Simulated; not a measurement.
# Fe2Pt3: a closer look at a trial structure

The task, for Fe2Pt3: compute bands, density of states and charges, tighten the relaxation and test it by its phonons.

Computed with an electronic-structure code (DFT PBE, scalar-relativistic, plane waves, PAW, unless a step's input says otherwise).

1 further run of the same task is left out (it didn't finish). Runs told in other sessions of the task aren't counted.

## Step 1: The structure to begin with

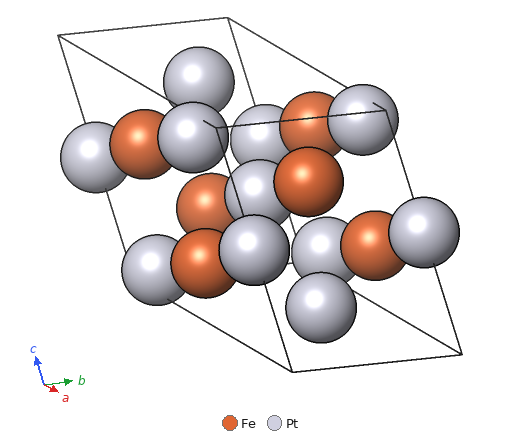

The starting structure, seen slightly off an axis (iron orange, platinum light grey). Atoms on the faces are drawn again on the opposite ones. The cell drawn here is the conventional one.

As a file:

```
CELL_PARAMETERS angstrom
4.29331 -1.93952 -0.00241
4.29331 1.93952 -0.00241
-4.13836 0.00000 4.33983
ATOMIC_POSITIONS crystal
Fe 0.40784 0.40784 0.70856
Fe 0.59216 0.59216 0.29144
Pt 0.00000 0.00000 0.50000
Pt 0.79938 0.79938 0.88503
Pt 0.20062 0.20062 0.11497
```

The cell was relaxed beforehand at this level, from a generated guess; it is a trial structure. At a tolerance of 0.05 Å it has space group C2/m (No. 12); it has 14.45 Å³/atom, an uncorrected energy of -0.19 eV/atom over the elements.

## Step 2: Electronic structure at the relaxed geometry

input.yaml

```yaml
crystal:
  lattice:
    - [4.2933057067, -1.9395169775, -0.0024119767]
    - [4.2933057067, 1.9395169775, -0.0024119767]
    - [-4.1383649444, 0.0, 4.3398300803]
  atoms:
    - { symbol: Fe, position: [0.4078429643, 0.4078429643, 0.7085554513], spin: 3.36 }
    - { symbol: Fe, position: [0.5921570357, 0.5921570357, 0.2914445487], spin: 3.36 }
    - { symbol: Pt, position: [0.0, 0.0, 0.5], spin: 0.37 }
    - { symbol: Pt, position: [0.7993833976, 0.7993833976, 0.885032957], spin: 0.42 }
    - { symbol: Pt, position: [0.2006166024, 0.2006166024, 0.114967043], spin: 0.42 }
basis:
  ecutwfc: 420
kpoints:
  mp_grid: { grid: [12, 12, 10] }
  band_path:
    path:
      - [[0.0, 0.0, 0.0], [-0.34751816, 0.34751816, 0.0]]
      - [[-0.65248184, -0.34751816, 0.0], [-0.5, -0.5, 0.0], [0.0, 0.0, 0.0], [-0.5, -0.5, 0.5], [-0.74890246, -0.25109754, 0.5]]
      - [[-0.25109754, 0.25109754, 0.5], [0.0, 0.0, 0.5], [0.0, 0.0, 0.0]]
      - [[-0.5, 0.0, 0.5], [0.0, 0.0, 0.0], [-0.5, 0.0, 0.0]]
    npoints: 14
hamiltonian:
  xc: pbe
scf:
  occupations: { method: gaussian, width: 0.1 }
  n_extra_bands: 12
output:
  forces: true
  stress: true
  eigenvalues: true
  populations: true
  dos: { projected: true, de: 0.02, nscf_kmesh: { grid: [15, 15, 12] } }
  bader: true
  write_density: true
  write_potential: true
  elf: true
  volumetric_format: npy
magnetization:
  spin_polarized: true
checkpoint:
  read: start.run
  write: ck
  compress: false
  write_wavefunctions: false
  write_every: 100000
```

Command:

```sh
dft run input.yaml --threads 4 --pin off --max-ram 8192MiB --backend cpu --events-out ev --progress --plain --runs-dir out
```

What it wrote:

```text
Warning: the band count 55 (scf.n_extra_bands) hosts the net moment |M| = 7.9300 μB (N_el = 86) but caps the reachable moment at 2·n_bands − N_el = 24.0000 μB, below the 57 bands that the automatic rule leaves for it — a moment growing past the seed, or the majority channel's smearing tail, pins there with fewer empty majority states than that count leaves; raise or omit scf.n_extra_bands unless the cap is intended
Warning: checkpoint.read: spin seed differs: saved f53b64f9f412…, current acbacf9b03d8…; the loaded state replaces the seed-built initial guess (but the starting_ns of a DFT+U solve that opens without the state's occupation matrices), so the run may converge into the producing seed's basin, or, where the symmetry group that follows from this deck's starting moments and starting_ns does not hold the saved magnetisation, lose that magnetisation at its first build. Where atoms have moved since the state was saved, this difference can also decide whether moments are moved with them. A self-consistent run of this deck without the state starts from its starting moments and, under a DFT+U term, its starting_ns
Warning: RAYON_NUM_THREADS=4 ignored (pool sized by the plan → 4); use --threads N
scf.n_extra_bands = 12 over 43 filled bands (N_el = 86.0): the run solves 55 bands
Engine: dft, x86_64-unknown-linux-gnu
Pseudopotentials: kind: paw
Pseudopotential: Fe, paw, valence charge 16, recommended cutoff 420 eV (normal), Fe.paw
Pseudopotential: Pt, paw, valence charge 18, recommended cutoff 420 eV (normal), Pt.paw
Functional definition: PBE
  parameter kappa = 0.804
  parameter beta = 0.06672455060314922
  exchange = pbe_x(kappa = kappa, mu = beta*pi^2/3)
  correlation = pbe_c(beta = beta)
Crystal: 5 atoms, lattice volume = 72.236 Å³
Basis set: ecut = 420 eV, 1397 PW (Γ), exchange–correlation on 64×64×90 points (8 copies of the dense FFT grid, shifted against one another)
Bands: 55, of which v1, the nominal top of the filled ones, is band 43 counted from 1 (42 counted from 0)
Symmetry: 4 space group operations
Space group: C2/m (ITA 12), of the structure as read, at distance tolerance 4.2e-5 Å
Magnetic group: BNS 12.58 (UNI 65), of the structure as read, at distance tolerance 4.2e-5 Å
k-points: 398 of 1440
Non-local potential: Fe, projectors of the file, l = 0: 3, l = 1: 2, l = 2: 3, l = 3: 1
Non-local potential: Pt, projectors of the file, l = 0: 3, l = 1: 2, l = 2: 2, l = 3: 1
PAW form: soft (Blöchl's): semilocal exchange-correlation on the pseudo side does not see the compensation charge
PAW one-centre angular grid: Fe, 590 points (default); XC on 64 Gauss nodes
PAW one-centre angular grid: Pt, 590 points (default); XC on 64 Gauss nodes
Initial density: read from a saved state, or passed on in memory by an earlier SCF of this step, an earlier step, the calling program or the single point that the run made first
Starting moments: Σ|m| = 7.93 μB on 5 of 5 sites; this step starts from the density that it was given
Initial wavefunctions: pseudopotential atomic-orbital guess
Functional: x = pbe(κ = 0.804, μ = 0.2195149727645171), c = pbe(β = 0.06672455060314922)
iter 1 solved again at ethr=2.72e-8 eV; its pass at ethr=3.10e-3 eV (dr2=2.34e-5 eV) is discarded
SCF iter   1: F=—  HF=-46530.968436 eV  |F-HF|=—  |Δ(HF+E_count)|=         —  Δρ=6.54e-7 (↑4.75e-7 ↓6.54e-7)  dr2=5.94e-10  dr2_m=1.84e-11  M=7.062 μB ∫|m|=7.466 μB  β_m=0.30  ethr=2.72e-8  ⟨swp⟩=3.1  Hψ=263902  notcnv=0
eigensolver tolerance schedule: the retry pair's looser diagonalisation over-reported the residual by 39370.83 of it (diagonalisation noise at 0.53 of the residual, at the tolerance the schedule requests for it); recorded, not acted on — ethr = c·dr2/N_el stays at c = 1.0e-1
preconditioner: auto → Kerker (q_TF=auto, 2.809 Å⁻¹)  [metal: Δε(μ)=0.002 eV  Ē_g=8.169 eV  σ=0.100 eV  W_gap=0.01  n_scr=24 (ndim 8)  ℏωp=29.6 eV  f_vac=0.000  D(μ)=4.21/eV (n_scr^D=42)]
spin=Collinear: Kerker preconditioning applied to the charge; magnetization (m = ρ↑ − ρ↓) channel mixes plain (no charge-response kernel on spin).
SCF iter   2: F=-46530.968436 eV  HF=-46530.968436 eV  |F-HF|=7.42e-10  |Δ(HF+E_count)|=  8.73e-11  Δρ=6.88e-7 (↑3.83e-7 ↓6.88e-7)  dr2=7.24e-10  dr2_m=1.88e-11  M=7.062 μB ∫|m|=7.466 μB  ethr=1.00e-12  ⟨swp⟩=9.5  Hψ=245438  notcnv=0
SCF 1 converged in 2 iterations: F = -46530.968436 eV  dr2 = 7.24e-10
NSCF: frozen V_eff on 130 k-points
NSCF: frozen V_eff on 728 k-points
SCF converged after 2 iterations
Magnetization: 7.0622 μB (46.5311 up, 39.4689 down)
Absolute magnetization: 7.4683 μB (∫|ρ↑−ρ↓|, with the PAW one-centre terms)
Spin contamination: 0.2506 ħ² per cell (⟨S²⟩ above its minimum at these occupations)
Per-site moments (μB) at R_I (Å): [(3.050301332983081, 1.0978060377742025), (3.050301332983081, 1.0978060377742025), (0.33522556186658853, 1.1159441687647682), (0.37805943917765744, 1.098326018804615), (0.37805943917765705, 1.098326018804615)]
Free energy (F): -46530.968436 eV
Harris-Foulkes:  -46530.968436 eV  (|F-HF|=7.42e-10)
Internal energy: -46530.947391 eV  (E = F + TS)
E sigma→0 (E₀):  -46530.957913 eV
Entropy (-TS):   -0.021045 eV (-4.209 meV/atom)
Fermi energy:    20.500617 eV
--- Per-component energies (eV) ---
  E_band       = -917.870187
  E_kinetic    = 2603.263586
  E_local      = -8942.350427  (includes V_loc(G=0)·N_el)
  E_nonlocal   = 1044.676167
  E_hartree    = 3527.337261
  E_xc         = -1018.888690
  E_vxc        = -1209.068455  (∫ρ·V_xc dr)
  E_paw        = -31098.451299  (= ΣΔE_a)
  E_vpaw       = -1469.069831  (= ΣTr[D̂ρ^β])
  E_aug_tail   = 0.002344  (compensation charges beyond the density's cutoff)
  E_ewald      = -12646.536333
  E_smearing   = -0.021045  (= −TS)
  E_closure    = -0.000000  (closes the sum)
  Σ components = -46530.968436   (vs F -46530.968436, Δ=0.00e0)
--- Forces (eV/Å), atoms counted from 1 ---
  atom   1  Fe     0.00052734     0.00000000    -0.00140225
  atom   2  Fe    -0.00052734    -0.00000000     0.00140225
  atom   3  Pt    -0.00000000     0.00000000     0.00000000
  atom   4  Pt    -0.00195065    -0.00000000     0.00123594
  atom   5  Pt     0.00195065     0.00000000    -0.00123594
  max |Σ_I F_I| component: 2.17e-19 eV/Å
--- Stress (GPa, compression-positive) ---
        0.010014       0.000000      -0.006449
        0.000000       0.000729       0.000000
       -0.006449       0.000000       0.002236
  P = ⅓ Tr σ = 0.0043 GPa (0.043 kbar)
--- Band table (eV; the first three rows and the last of 796) ---
  k-point 0 ↑: bands = ["-78.0590", "-78.0399", "-77.9680", "-68.5519", "-68.5409", "-34.6494", "-34.6467", "-34.6065", "-34.5897", "-34.5435", "-34.4693", "-32.4046", "-32.3966", "-32.3335", "-32.3283", "-32.3158", "-32.1993", "-32.1767", "-32.1626", "-32.1110", "10.9230", "14.9092", "15.1966", "15.3123", "15.4888", "15.6263", "15.6849", "15.7641", "16.1109", "16.2915", "16.4823", "16.5888", "16.9431", "17.0776", "17.2435", "17.3498", "18.1200", "18.2960", "18.4900", "18.7229", "18.8343", "18.9610", "19.0277", "19.5868", "19.7500", "20.3302", "23.1037", "23.4967", "24.6133", "25.1387", "29.1472", "29.3656", "29.4455", "29.7631", "29.9156"]
  k-point 1 ↑: bands = ["-78.0588", "-78.0400", "-77.9682", "-68.5516", "-68.5411", "-34.6499", "-34.6467", "-34.6076", "-34.5886", "-34.5414", "-34.4705", "-32.4113", "-32.3850", "-32.3503", "-32.3193", "-32.3105", "-32.1957", "-32.1767", "-32.1635", "-32.1165", "11.0252", "14.8989", "14.9585", "15.2618", "15.3498", "15.5555", "15.7658", "15.9130", "16.0482", "16.2539", "16.3623", "16.9168", "16.9312", "17.1466", "17.3577", "17.4361", "18.0901", "18.2733", "18.4870", "18.6174", "18.8809", "18.8875", "19.1368", "19.4786", "19.8345", "20.3422", "22.3388", "23.7323", "24.3969", "25.9789", "28.8441", "28.9263", "29.3408", "29.7170", "29.9825"]
  k-point 2 ↑: bands = ["-78.0583", "-78.0401", "-77.9685", "-68.5509", "-68.5419", "-34.6512", "-34.6468", "-34.6101", "-34.5863", "-34.5358", "-34.4740", "-32.4170", "-32.3669", "-32.3657", "-32.3271", "-32.2910", "-32.1877", "-32.1765", "-32.1660", "-32.1316", "11.3259", "14.6204", "14.8806", "14.9323", "15.2538", "15.4502", "15.5372", "15.9391", "16.2469", "16.2977", "16.6377", "16.8232", "16.9345", "17.2814", "17.4001", "18.0165", "18.0895", "18.2182", "18.4886", "18.5882", "18.7002", "18.8453", "19.3103", "19.3933", "19.9421", "20.3566", "21.3286", "23.6818", "24.3460", "27.3542", "28.2557", "28.4056", "28.6746", "29.3304", "30.0220"]
  k-point 397 ↓: bands = ["-77.8140", "-77.8115", "-77.7568", "-65.0536", "-65.0412", "-32.1828", "-32.0588", "-32.0587", "-32.0537", "-32.0111", "-31.9427", "-31.9419", "-31.8819", "-31.8502", "-31.1866", "-31.1753", "-31.1670", "-31.1666", "-31.1407", "-31.0954", "12.8257", "13.9381", "14.4887", "15.2066", "15.5522", "15.7928", "15.9300", "16.3511", "16.6037", "16.8644", "17.8433", "17.8635", "18.4033", "18.5786", "18.5802", "18.8381", "19.9804", "19.9840", "20.2698", "20.8943", "21.1321", "21.4653", "21.5322", "21.6988", "21.7921", "21.9159", "21.9638", "22.1220", "26.3878", "26.8042", "27.9860", "28.1692", "28.8219", "30.2387", "30.6977"]
--- Löwdin populations: 5 sites ---
  site symbol       q [e]    m [muB]
     0     Fe     15.5204     3.0619
     1     Fe     15.5204     3.0619
     2     Pt     18.0300     0.3365
     3     Pt     18.0104     0.3942
     4     Pt     18.0104     0.3942
  spilling = 0.010564 (of n_electrons = 86.000000)
--- Bader charges: 5 sites ---
  site symbol  charge [e]  shift [e]    m [muB]
     0     Fe      0.7182     0.0013     3.0695
     1     Fe      0.7182     0.0013     3.0695
     2     Pt     -0.4517     0.0006     0.2915
     3     Pt     -0.4923     0.0010     0.3158
     4     Pt     -0.4923     0.0010     0.3158
  estimated error of the sums over rays = 6.4e-4 e
```

It took 58 s on 4 threads of AMD EPYC 9R45 (Zen 5), shared host; peak memory 2.4 GiB.

start.run is the saved state of the run that this one goes on from.

Per atom:

```
atom  moment in the atom's sphere (μB)  Löwdin electrons  Bader charge (e)  Bader volume (Å³)
 Fe1                              3.05             15.52             +0.72               10.4
 Fe2                              3.05             15.52             +0.72               10.4
 Pt3                              0.34             18.03             -0.45               17.2
 Pt4                              0.38             18.01             -0.49               17.2
 Pt5                              0.38             18.01             -0.49               17.2
```

The Löwdin counts miss 0.91 of the 86 electrons, which the atomic orbitals do not span, so they are no charges.

From bands.tsv, the levels nearest the Fermi level at the path's corners, in eV from the Fermi level:

| point | band 38 dn | band 45 up | band 46 up | band 39 dn | band 47 up | band 40 dn | band 41 dn | band 42 dn |
| --- | --- | --- | --- | --- | --- | --- | --- | --- |
| Γ | -0.99 | -0.75 | -0.17 | -0.02 | 2.60 | 0.44 | 0.60 | 0.64 |
| C | -1.14 | -0.68 | -0.53 | -0.35 | 0.21 | 0.47 | 0.49 | 0.61 |
| C2 | -1.14 | -0.68 | -0.53 | -0.35 | 0.21 | 0.47 | 0.49 | 0.61 |
| Y2 | -0.27 | -0.59 | -0.41 | -0.22 | -0.08 | 0.27 | 0.59 | 0.69 |
| Γ | -0.99 | -0.75 | -0.17 | -0.02 | 2.60 | 0.44 | 0.60 | 0.64 |
| M2 | -0.52 | -0.67 | -0.31 | -0.23 | -0.29 | 0.39 | 0.63 | 0.96 |
| D | -1.30 | -0.36 | -0.07 | -0.62 | 0.04 | -0.51 | 0.45 | 0.52 |
| D2 | -1.30 | -0.36 | -0.07 | -0.62 | 0.04 | -0.51 | 0.45 | 0.52 |
| A | -0.66 | -0.45 | -0.21 | -0.65 | -0.20 | 0.37 | 0.71 | 0.72 |
| Γ | -0.99 | -0.75 | -0.17 | -0.02 | 2.60 | 0.44 | 0.60 | 0.64 |
| L2 | -0.58 | -0.62 | -0.61 | -0.53 | -0.43 | -0.03 | -0.02 | 0.27 |
| Γ | -0.99 | -0.75 | -0.17 | -0.02 | 2.60 | 0.44 | 0.60 | 0.64 |
| V2 | -0.47 | -0.74 | -0.55 | -0.46 | -0.41 | -0.33 | -0.03 | 0.64 |

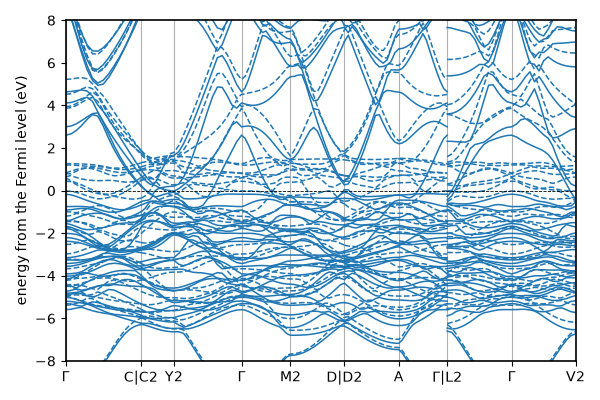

Bands along the path. Spin down is dashed. Deeper bands lie below the window drawn.

Counts of states by energy window (eV from the Fermi level), total and by projection:

```
from  to  total  Fe 4s  Fe 3d  Pt 6s  Pt 5d
  -8  -7   0.78   0.16   0.02   0.49   0.08
  -7  -6   2.43   0.30   0.22   0.75   1.13
  -6  -5   6.49   0.39   0.89   0.52   4.63
  -5  -4   6.61   0.14   1.17   0.20   4.99
  -4  -3   8.02   0.16   2.83   0.21   4.63
  -3  -2   8.30   0.14   3.39   0.19   4.38
  -2  -1   7.23   0.13   2.59   0.22   4.10
  -1   0   5.63   0.10   2.20   0.16   2.94
   0   1   4.89   0.11   3.00   0.24   1.34
   1   2   4.26   0.17   2.73   0.25   0.85
   2   3   1.59   0.21   0.40   0.29   0.26
   3   4   1.23   0.18   0.18   0.23   0.14
   4   5   1.08   0.13   0.08   0.22   0.09
   5   6   1.22   0.19   0.06   0.35   0.08
```

Below -8 eV lie 41 or so more states.

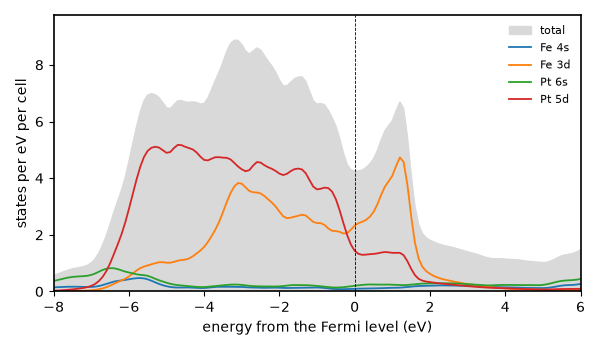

Total and projected density of states, smoothed over about 0.40 eV.

Axes a, b and c in the maps are those of this run's conventional cell (a, b, c = 8.587, 3.879, 5.997 Å).

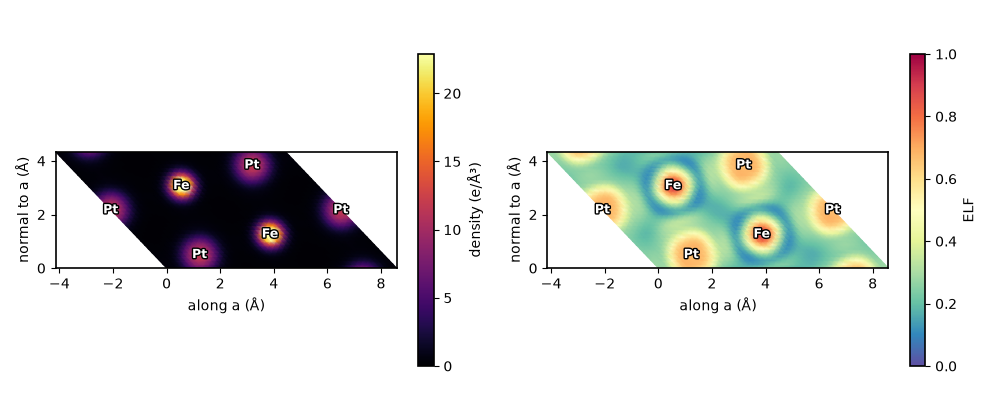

Density (left) and ELF (right) in a lattice plane of the grid's cell (edges 8.59 and 6.00 Å, at 0.000 of the third edge), which holds Fe and Pt. Only atoms in the plane are labelled; the density scale stops at 22.88 e/Å³. Both are smooth fields of the valence electrons: close to the nuclei they are not physical.

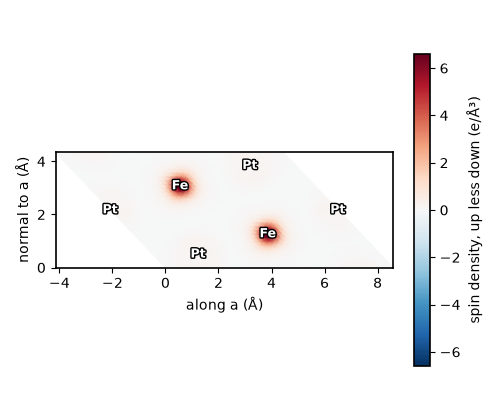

Spin density in a lattice plane of the grid's cell (edges 8.59 and 6.00 Å, at 0.000 of the third edge), which holds Fe and Pt.

[end of part 1 of 4]
